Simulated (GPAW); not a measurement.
## MnCd7Te8 (CdTe32 Mn2 d9p17): which magnetic order is lowest

A self-consistent run ends on one state, which hangs on the start. Several orders of MnCd7Te8 (CdTe32 Mn2 d9p17) are started in GPAW and their energies compared.

Calculated with GPAW 26.7.0; PBE; plane waves with GPAW's PAW setups, scalar-relativistic.

### Step 1. The starting structure

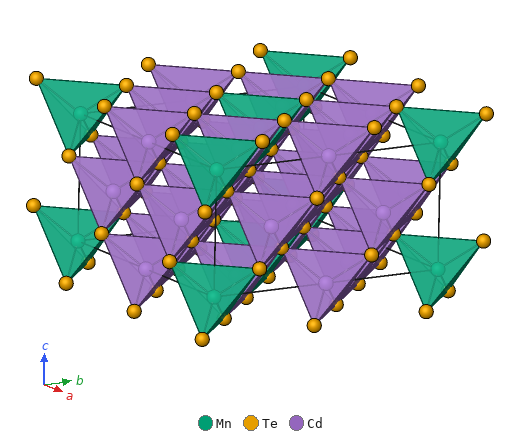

The starting structure, seen slightly off an axis (manganese teal, tellurium orange, cadmium purple). Some periodic images of atoms are drawn too.

The cell is a made-up one and need not be a known phase.

### Step 2. Order 1, typed as ferro ++

Parallel moments need no larger cell; this start tests for a ferromagnetic state only.

File order1.py:

```python
import json
import numpy as np
from ase import Atoms
from ase.parallel import paropen, parprint
from gpaw import GPAW

atoms = Atoms(['Mn', 'Te', 'Cd', 'Te', 'Cd', 'Te', 'Cd', 'Te', 'Cd', 'Te', 'Cd', 'Te', 'Cd', 'Te', 'Cd', 'Te', 'Cd', 'Te', 'Cd', 'Te', 'Cd', 'Te', 'Cd', 'Te', 'Mn', 'Te', 'Cd', 'Te', 'Cd', 'Te', 'Cd', 'Te'],
    cell=[[12.962, 0.0, 0.0],
         [0.0, 12.962, 0.0],
         [0.0, 0.0, 6.481]],
    scaled_positions=[[0.0, 0.0, 0.0],
         [0.125, 0.125, 0.25],
         [0.0, 0.25, 0.5],
         [0.125, 0.375, 0.75],
         [0.25, 0.0, 0.5],
         [0.375, 0.125, 0.75],
         [0.25, 0.25, 0.0],
         [0.375, 0.375, 0.25],
         [0.0, 0.5, 0.0],
         [0.125, 0.625, 0.25],
         [0.0, 0.75, 0.5],
         [0.125, 0.875, 0.75],
         [0.25, 0.5, 0.5],
         [0.375, 0.625, 0.75],
         [0.25, 0.75, 0.0],
         [0.375, 0.875, 0.25],
         [0.5, 0.0, 0.0],
         [0.625, 0.125, 0.25],
         [0.5, 0.25, 0.5],
         [0.625, 0.375, 0.75],
         [0.75, 0.0, 0.5],
         [0.875, 0.125, 0.75],
         [0.75, 0.25, 0.0],
         [0.875, 0.375, 0.25],
         [0.5, 0.5, 0.0],
         [0.625, 0.625, 0.25],
         [0.5, 0.75, 0.5],
         [0.625, 0.875, 0.75],
         [0.75, 0.5, 0.5],
         [0.875, 0.625, 0.75],
         [0.75, 0.75, 0.0],
         [0.875, 0.875, 0.25]],
    pbc=True,
    magmoms=[4.5, 0.0, 0.0, 0.0, 0.0, 0.0, 0.0, 0.0, 0.0, 0.0, 0.0, 0.0, 0.0, 0.0, 0.0, 0.0, 0.0, 0.0, 0.0, 0.0, 0.0, 0.0, 0.0, 0.0, 4.5, 0.0, 0.0, 0.0, 0.0, 0.0, 0.0, 0.0])
atoms.calc = GPAW(mode={'name': 'pw', 'ecut': 450},
    xc='PBE',
    kpts={'size': (2, 2, 4), 'gamma': True},
    occupations={'name': 'fermi-dirac', 'width': 0.05},
    convergence={'density': 1e-05, 'energy': 1e-05},
    maxiter=200,
    mixer={'name': 'pulay', 'beta': 0.05, 'nmaxold': 6, 'weight': 50},
    symmetry={'tolerance': 1e-4},
    txt='order1.txt')
e = atoms.get_potential_energy(force_consistent=True)
res = {'free_energy': e, 'energy_sigma0': atoms.get_potential_energy(), 'fermi_energy': atoms.calc.get_fermi_level()}
res['moments'] = atoms.get_magnetic_moments().tolist()
res['total'] = atoms.get_magnetic_moment()
parprint('site moments (muB):', np.round(res['moments'], 3))
parprint(f"total moment: {res['total']:.3f} muB")
parprint(f'free energy: {e:.6f} eV')
atoms.calc.write('order1.gpw')
with paropen('results.json', 'w') as f:
    json.dump(res, f)
```

Run with:

```
OMP_NUM_THREADS=1 mpirun -n 8 gpaw python order1.py > order1.log
```

Numbers of over 12 decimals in the logs are rounded to 6 here.

The log of the run:

```text
site moments (muB): [4.177e+00 1.200e-02 7.000e-03 7.000e-03 7.000e-03 7.000e-03 7.000e-03
 1.200e-02 2.000e-03 7.000e-03 7.000e-03 1.200e-02 7.000e-03 1.200e-02
 7.000e-03 7.000e-03 2.000e-03 7.000e-03 7.000e-03 1.200e-02 7.000e-03
 1.200e-02 7.000e-03 7.000e-03 4.177e+00 1.200e-02 7.000e-03 7.000e-03
 7.000e-03 7.000e-03 7.000e-03 1.200e-02]
total moment: 10.000 muB
free energy: -96.257946 eV

--- order1.txt ---
Input parameters:
  mode=PW(ecut=450),
  convergence={'density': 1e-05, 'energy': 1e-05},
  kpts=MonkhorstPack(size=(2, 2, 4), gamma=True),
  maxiter=200,
  mixer=Pulay(name='pulay', nmaxold=6, beta=0.05, weight=50, sigma=0.015, g_ss=None),
  occupations=Occupations(name='fermi-dirac', width=0.05),
  symmetry=Symmetry(tolerance=0.0001),
  xc=XC(name='PBE')

Diagonalizing LCAO Hamiltonian
Converting LCAO to pw mode
         .-------------------------------.
        /|                               |
       / |                               |
      /  |  Te              Te           |
     /   |                               |
    /    |        Te              Te     |
   /   Cd|             Cd                |
  /     Te          Te  Te          Te   |
 *       .---Cd--------------Cd----------.
 |      / Te  Te          Te  Te        /
 | Cd  /       Cd  Cd          Cd      /
 |    /         Te              Te    /
 |   Cd  Cd          Mn  Cd          /
 |  / Te              Te            /
 | /       Cd              Cd      /
 |/                               /
 Mn--------------Cd--------------*

Atoms  # Å, Bohr magnetons
|    | symbol |         x |         y |        z |    initial magnetic moments |
|----|--------|-----------|-----------|----------|-----------------------------|
|  0 |     Mn |  0.000000 |  0.000000 | 0.000000 | ( 0.0000,  0.0000,  4.5000) |
|  1 |     Te |  1.620250 |  1.620250 | 1.620250 | ( 0.0000,  0.0000,  0.0000) |
|  2 |     Cd |  0.000000 |  3.240500 | 3.240500 | ( 0.0000,  0.0000,  0.0000) |
|  3 |     Te |  1.620250 |  4.860750 | 4.860750 | ( 0.0000,  0.0000,  0.0000) |
|  4 |     Cd |  3.240500 |  0.000000 | 3.240500 | ( 0.0000,  0.0000,  0.0000) |
|  5 |     Te |  4.860750 |  1.620250 | 4.860750 | ( 0.0000,  0.0000,  0.0000) |
|  6 |     Cd |  3.240500 |  3.240500 | 0.000000 | ( 0.0000,  0.0000,  0.0000) |
|  7 |     Te |  4.860750 |  4.860750 | 1.620250 | ( 0.0000,  0.0000,  0.0000) |
|  8 |     Cd |  0.000000 |  6.481000 | 0.000000 | ( 0.0000,  0.0000,  0.0000) |
|  9 |     Te |  1.620250 |  8.101250 | 1.620250 | ( 0.0000,  0.0000,  0.0000) |
| 10 |     Cd |  0.000000 |  9.721500 | 3.240500 | ( 0.0000,  0.0000,  0.0000) |
| 11 |     Te |  1.620250 | 11.341750 | 4.860750 | ( 0.0000,  0.0000,  0.0000) |
| 12 |     Cd |  3.240500 |  6.481000 | 3.240500 | ( 0.0000,  0.0000,  0.0000) |
| 13 |     Te |  4.860750 |  8.101250 | 4.860750 | ( 0.0000,  0.0000,  0.0000) |
| 14 |     Cd |  3.240500 |  9.721500 | 0.000000 | ( 0.0000,  0.0000,  0.0000) |
| 15 |     Te |  4.860750 | 11.341750 | 1.620250 | ( 0.0000,  0.0000,  0.0000) |
| 16 |     Cd |  6.481000 |  0.000000 | 0.000000 | ( 0.0000,  0.0000,  0.0000) |
| 17 |     Te |  8.101250 |  1.620250 | 1.620250 | ( 0.0000,  0.0000,  0.0000) |
| 18 |     Cd |  6.481000 |  3.240500 | 3.240500 | ( 0.0000,  0.0000,  0.0000) |
| 19 |     Te |  8.101250 |  4.860750 | 4.860750 | ( 0.0000,  0.0000,  0.0000) |
| 20 |     Cd |  9.721500 |  0.000000 | 3.240500 | ( 0.0000,  0.0000,  0.0000) |
| 21 |     Te | 11.341750 |  1.620250 | 4.860750 | ( 0.0000,  0.0000,  0.0000) |
| 22 |     Cd |  9.721500 |  3.240500 | 0.000000 | ( 0.0000,  0.0000,  0.0000) |
| 23 |     Te | 11.341750 |  4.860750 | 1.620250 | ( 0.0000,  0.0000,  0.0000) |
| 24 |     Mn |  6.481000 |  6.481000 | 0.000000 | ( 0.0000,  0.0000,  4.5000) |
| 25 |     Te |  8.101250 |  8.101250 | 1.620250 | ( 0.0000,  0.0000,  0.0000) |
| 26 |     Cd |  6.481000 |  9.721500 | 3.240500 | ( 0.0000,  0.0000,  0.0000) |
| 27 |     Te |  8.101250 | 11.341750 | 4.860750 | ( 0.0000,  0.0000,  0.0000) |
| 28 |     Cd |  9.721500 |  6.481000 | 3.240500 | ( 0.0000,  0.0000,  0.0000) |
| 29 |     Te | 11.341750 |  8.101250 | 4.860750 | ( 0.0000,  0.0000,  0.0000) |
| 30 |     Cd |  9.721500 |  9.721500 | 0.000000 | ( 0.0000,  0.0000,  0.0000) |
| 31 |     Te | 11.341750 | 11.341750 | 1.620250 | ( 0.0000,  0.0000,  0.0000) |

Unit cell  # Å
| periodic |         x |         y |        z |   lengths |    angles |
|----------|-----------|-----------|----------|-----------|-----------|
|      yes | 12.962000 |  0.000000 | 0.000000 | 12.962000 | 90.000000 |
|      yes |  0.000000 | 12.962000 | 0.000000 | 12.962000 | 90.000000 |
|      yes |  0.000000 |  0.000000 | 6.481000 |  6.481000 | 90.000000 |

Number of symmetries: 8

BZ-sampling:
  Number of BZ points: 16
  Number of IBZ points: 9

  Monkhorst-Pack size: [2, 2, 4]
  Monkhorst-Pack shift: [0.25, 0.25, 0.125]

K-points  # in reciprocal-cell coordinates
|   |                                coordinates |     weight |
|---|--------------------------------------------|------------|
| 0 | (  0.00000000,   0.00000000,   0.00000000) | 0.06250000 |
| 1 | (  0.00000000,   0.00000000,   0.25000000) | 0.12500000 |
| 2 | (  0.00000000,   0.00000000,   0.50000000) | 0.06250000 |
| 3 | (  0.50000000,   0.00000000,   0.00000000) | 0.12500000 |
| 4 | (  0.50000000,   0.00000000,   0.25000000) | 0.25000000 |
| 5 | (  0.50000000,   0.00000000,   0.50000000) | 0.12500000 |
| 6 | (  0.50000000,   0.50000000,   0.00000000) | 0.06250000 |
| 7 | (  0.50000000,   0.50000000,   0.25000000) | 0.12500000 |
| 8 | (  0.50000000,   0.50000000,   0.50000000) | 0.06250000 |

Plane wave coefficients: 23680
Cutoff: 450.000000 eV

Spin-components: 2 (collinear spins)
Bands:           186
Projectors:      176
Spin-degeneracy: 1
Datatype:        complex128

Parallelization:
  kpt:    4
  domain: 2
  band:   1

Density:
  Valence electrons: 294.0
  Components: 2
  Grid points: [64 64 32]
  Charge: 0.0  # |e|

Potential:
  Grid points: [64 64 32]

species:
  Mn:
    name:    Manganese
    Z:       25.0
    valence: 15
    core:    10
    charge:  0.0  # [|e|]
    compensation charges:
      type: gauss
      rc: 0.38  # [Å]
      lmax: 2
    cutoffs:
      filter: 2.14  # [Å]
      core: 0.86  # [Å]
    projectors
    | kind |    occ | energy [eV] | rcut [Å] |
    |------|--------|-------------|----------|
    |   3s |  2.000 |     -85.859 |    1.275 |
    |   4s |  2.000 |      -5.106 |    1.275 |
    |   3p |  6.000 |     -54.597 |    1.281 |
    |   4p |  0.000 |      -1.371 |    1.281 |
    |   3d |  5.000 |      -6.771 |    1.138 |
    |    d |        |      20.441 |    1.138 |

    Using partial waves for Mn as LCAO basis

  Te:
    name:    Tellurium
    Z:       52.0
    valence: 6
    core:    46
    charge:  0.0  # [|e|]
    compensation charges:
      type: gauss
      rc: 0.36  # [Å]
      lmax: 2
    cutoffs:
      filter: 2.09  # [Å]
      core: 3.17  # [Å]
    projectors
    | kind |    occ | energy [eV] | rcut [Å] |
    |------|--------|-------------|----------|
    |   5s |  2.000 |     -15.089 |    1.180 |
    |   5p |  4.000 |      -5.955 |    1.196 |
    |    s |        |      12.123 |    1.180 |
    |    p |        |      21.256 |    1.196 |
    |    d |        |       0.000 |    1.238 |

    Using partial waves for Te as LCAO basis

  Cd:
    name:    Cadmium
    Z:       48.0
    valence: 12
    core:    36
    charge:  0.0  # [|e|]
    compensation charges:
      type: gauss
      rc: 0.38  # [Å]
      lmax: 2
    cutoffs:
      filter: 2.12  # [Å]
      core: 2.62  # [Å]
    projectors
    | kind |    occ | energy [eV] | rcut [Å] |
    |------|--------|-------------|----------|
    |   5s |  2.000 |      -5.655 |    1.191 |
    |   5p |  0.000 |      -1.186 |    1.228 |
    |   4d | 10.000 |     -11.739 |    1.164 |
    |    s |        |      21.556 |    1.191 |
    |    p |        |      26.026 |    1.228 |
    |    d |        |      15.473 |    1.164 |

    Using partial waves for Cd as LCAO basis

Reference energy: -5150102.767797  # eV

eigensolver:
  PPCG
  Converge bands: occupied
  niter=2

density mixing:
  Pulay-Mixer
  Linear mixing parameters: 0.05
  Old densities: 6
  Fourier metric: weight=50, sigma=0.015

occupation numbers:
  Fermi-Dirac:
    width: 0.0500  # eV

poisson solver:
  ecut: 3600.000000  # eV

xc functional:
  name: PBE with 2 nearest neighbor stencil

convergence criteria:
- Maximum integral of absolute [dens]ity change: 1e-05 electrons / valence electron
- Maximum [total energy] change in last 3 cyles: 1e-05 eV / valence electron
- Maximum integral of absolute [eigenst]ate change: 4e-08 eV^2 / valence electron
maximum number of iterations: 200

SCF iterations
|iter     |      energy | eigst |  dens |  magmom |
|---------|-------------|-------|-------|---------|
|iter:   1|       0s |  -99.963815 | -0.20 |       |  +9.0065|
|iter:   2|      30s |  -98.877940 | -1.49 | -1.20 |  +9.0525|
|iter:   3|      60s |  -97.289839 | -1.85 | -1.26 |  +9.1774|
|iter:   4|      90s |  -96.424803 | -1.36 | -1.36 |  +9.4855|
|iter:   5|     119s |  -96.209228 | -2.13 | -1.56 |  +9.5502|
|iter:   6|     149s |  -96.479600 | -2.09 | -1.64 |  +9.7693|
|iter:   7|     179s |  -96.304667 | -2.04 | -1.80 |  +9.9707|
|iter:   8|     209s |  -96.263841 | -3.35 | -2.32 |  +9.9339|
|iter:   9|     238s |  -96.257090 | -3.42 | -2.36 |  +9.9853|
|iter:  10|     268s |  -96.257367 | -4.22 | -2.88 |  +9.9973|
|iter:  11|     298s |  -96.257512c| -4.66 | -3.04 |  +9.9968|
|iter:  12|     327s |  -96.257641c| -5.23 | -3.10 |  +9.9997|
|iter:  13|     357s |  -96.257605c| -5.62 | -3.30 |  +9.9994|
|iter:  14|     387s |  -96.257649c| -6.65 | -3.37 |  +9.9981|
|iter:  15|     416s |  -96.257674c| -7.20 | -3.43 |  +9.9977|
|iter:  16|     446s |  -96.257802c| -6.15 | -3.45 |  +9.9979|
|iter:  17|     476s |  -96.257825c| -7.00 | -3.63 |  +9.9982|
|iter:  18|     506s |  -96.257842c| -7.36 | -3.67 |  +9.9985|
|iter:  19|     536s |  -96.257887c| -6.47 | -3.73 |  +9.9993|
|iter:  20|     559s |  -96.257888c| -7.41c| -4.03 |  +9.9995|
|iter:  21|     589s |  -96.257895c| -7.13 | -4.10 | +10.0003|
|iter:  22|     604s |  -96.257895c| -7.85c| -4.41 | +10.0003|
|iter:  23|     634s |  -96.257897c| -7.65c| -4.45 | +10.0001|
|iter:  24|     649s |  -96.257897c| -8.49c| -4.86 | +10.0001|
|iter:  25|     664s |  -96.257897c| -9.05c| -4.87 | +10.0001|
|iter:  26|     679s |  -96.257897c| -8.33c| -4.91 | +10.0000|
|iter:  27|     694s |  -96.257897c| -8.68c| -5.13c| +10.0000|

Converged in 27 steps
Energy contributions relative to reference atoms: (reference = -5150102.767797)

Energy contributions:
  Kinetic:         303.504793
  Coulomb:        -278.021899
  Zero:              4.758355
  External:          0.000000
  Xc:             -126.499096
  Entropy:          -0.000099
  Spinorbit:         0.000000
  ----------------------------
  Free energy:     -96.257946
  Extrapolated:    -96.257897

dipole moment: (-156.832358, -156.832358, -156.830324)  # |e|*Ang

Total magnetic moment: (0.000000, 0.000000, 10.000007)

Local magnetic moments
|        x |        y |        z |
|----------|----------|----------|
| 0.000000 | 0.000000 | 4.176588 |  # Mn   0
| 0.000000 | 0.000000 | 0.012489 |  # Te   1
| 0.000000 | 0.000000 | 0.006616 |  # Cd   2
| 0.000000 | 0.000000 | 0.006797 |  # Te   3
| 0.000000 | 0.000000 | 0.006616 |  # Cd   4
| 0.000000 | 0.000000 | 0.006797 |  # Te   5
| 0.000000 | 0.000000 | 0.006570 |  # Cd   6
| 0.000000 | 0.000000 | 0.012489 |  # Te   7
| 0.000000 | 0.000000 | 0.001963 |  # Cd   8
| 0.000000 | 0.000000 | 0.006797 |  # Te   9
| 0.000000 | 0.000000 | 0.006616 |  # Cd  10
| 0.000000 | 0.000000 | 0.012489 |  # Te  11
| 0.000000 | 0.000000 | 0.006616 |  # Cd  12
| 0.000000 | 0.000000 | 0.012489 |  # Te  13
| 0.000000 | 0.000000 | 0.006570 |  # Cd  14
| 0.000000 | 0.000000 | 0.006797 |  # Te  15
[...]
| 0.000000 | 0.000000 | 0.006570 |  # Cd  22
| 0.000000 | 0.000000 | 0.006797 |  # Te  23
| 0.000000 | 0.000000 | 4.176588 |  # Mn  24
| 0.000000 | 0.000000 | 0.012489 |  # Te  25
| 0.000000 | 0.000000 | 0.006616 |  # Cd  26
| 0.000000 | 0.000000 | 0.006797 |  # Te  27
| 0.000000 | 0.000000 | 0.006616 |  # Cd  28
| 0.000000 | 0.000000 | 0.006797 |  # Te  29
| 0.000000 | 0.000000 | 0.006570 |  # Cd  30
| 0.000000 | 0.000000 | 0.012489 |  # Te  31

Fermi level: 4.160
Eigenvalues  # (at kpt = [0.000, 0.000, 0.000])
| band index |      eig [eV] | occ [0-1] |      eig [eV] | occ [0-1] |
|------------|---------------|-----------|---------------|-----------|
|          0 |       -77.610 |     1.000 |       -72.967 |     1.000 |
|        ... |               |           |               |           |
|        139 |         2.552 |     1.000 |         3.362 |     1.000 |
|        140 |         2.552 |     1.000 |         3.428 |     1.000 |
|        141 |         2.568 |     1.000 |         3.428 |     1.000 |
|        142 |         2.809 |     1.000 |         4.580 |     0.000 |
|        143 |         2.809 |     1.000 |         5.002 |     0.000 |
|        144 |         2.816 |     1.000 |         5.045 |     0.000 |
|        145 |         2.908 |     1.000 |         5.087 |     0.000 |
|        146 |         2.963 |     1.000 |         5.254 |     0.000 |
|        147 |         2.983 |     1.000 |         5.361 |     0.000 |
|        148 |         2.983 |     1.000 |         5.361 |     0.000 |
|        149 |         3.771 |     1.000 |         5.389 |     0.000 |
|        150 |         3.790 |     0.999 |         5.441 |     0.000 |
|        151 |         3.790 |     0.999 |         5.550 |     0.000 |
|        152 |         4.479 |     0.002 |         5.550 |     0.000 |
|        153 |         6.273 |     0.000 |         6.425 |     0.000 |
|        154 |         6.276 |     0.000 |         6.463 |     0.000 |
|        ... |               |           |               |           |
|        185 |         8.925 |     0.000 |         9.169 |     0.000 |

Gap: 0.689 eV
Transition (v -> c):
  (s=0, k=0, n=151, [0.00, 0.00, 0.00]) -> (s=0, k=0, n=152, [0.00, 0.00, 0.00])
No difference between direct/indirect transitions
```

Run time: 12 min. Hardware: 8 MPI ranks of Arm Neoverse V1, shared host; peak memory 4.8 GiB.

Spin moment in the augmentation sphere by element, in μB:

```tsv
element	atoms	mean	spread (r.m.s.)	least	largest
Mn	2	4.18	0.00	4.18	4.18
Te	16	0.01	0.00	0.01	0.01
Cd	14	0.01	0.00	0.00	0.01
```

The atoms farthest from the mean of their element:

```tsv
atom	x, y, z (Å)	spin moment in the augmentation sphere (μB)
Cd9	0.00, 6.48, 0.00	0.00
Cd17	6.48, 0.00, 0.00	0.00
Te16	4.86, 11.34, 1.62	0.01
Te30	11.34, 8.10, 4.86	0.01
Te28	8.10, 11.34, 4.86	0.01
Te4	1.62, 4.86, 4.86	0.01
Te6	4.86, 1.62, 4.86	0.01
Te24	11.34, 4.86, 1.62	0.01
```

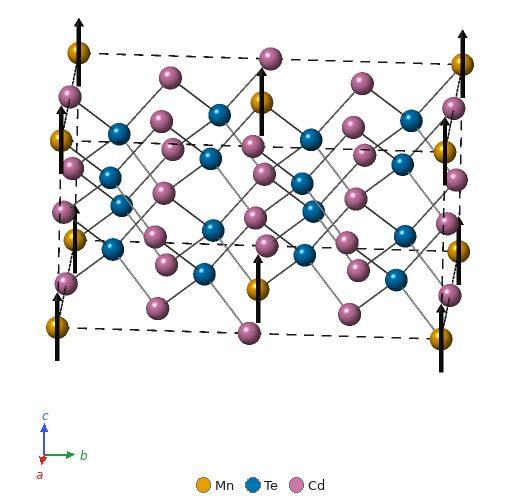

Spin moment in the augmentation sphere as arrows, the longest 4.18 μB. Up and down stand for the sign. Arrows give size and sign along the axis of quantisation, drawn up and down the page. Bonds to atoms that aren't drawn are left out. Some periodic images of atoms are drawn too.

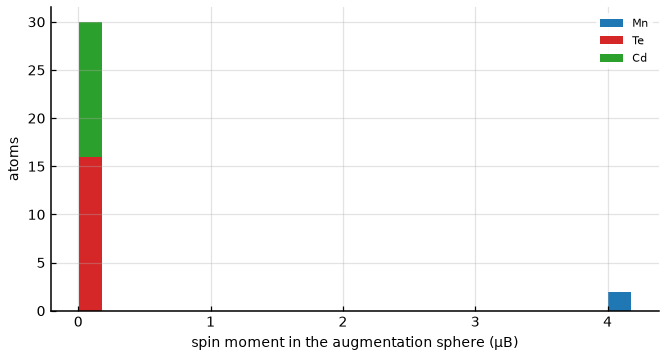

Spin moment in the augmentation sphere as a stacked histogram.

Read from the output:

- magnetization: 10.00 μB
- final state: ferromagnetic

After 27 cycles the largest moment stands at 4.18 μB.

(Part 1 of 2 ends here.)

[Logs and program files are shortened in this print: banners, set-up blocks, solver, clock and traceback lines can be left out without a mark of their own.]

[Logs are printed without paths, hosts, clocks, repeated set-up lines and the standing remarks that a program may print on its own settings, such as how far it seeks lower states.]

[Hosts, paths, dates, database ids (printed as entryN), source tags and the programs' standing remarks are cut or masked in the printed files.]

[Where a cell is said to come from a database of computed structures, the database is the Materials Project.]
